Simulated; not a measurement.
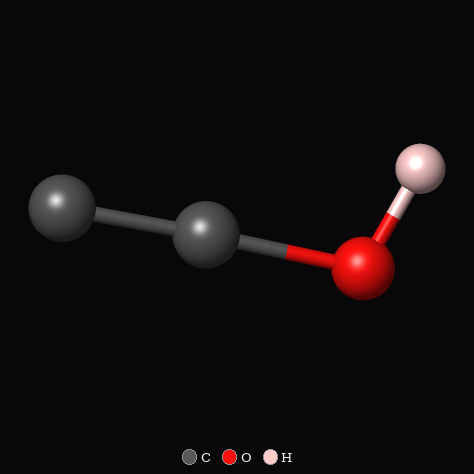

Source: calculation with the program.

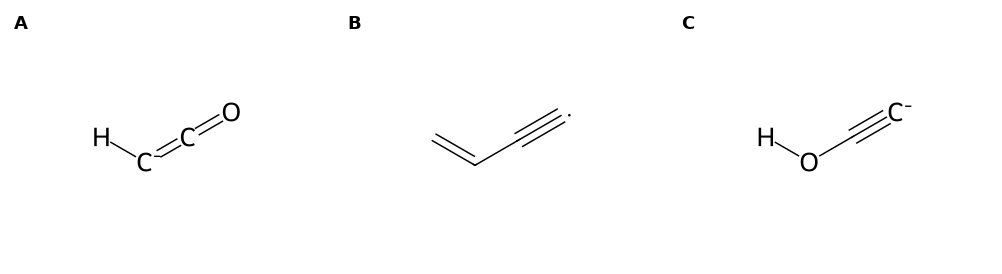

The first picture shows one of the molecules drawn in the second. Which?

Answer. C, `[C-]#CO`.

Timing: 3 timed runs behind this (inputs of 4 to 7 atoms) took 7 to 72 s of wall time each, on 2 threads of Arm Neoverse V2 or Intel Xeon Platinum 8259CL. The hosts were shared with other jobs. The program was a development build.
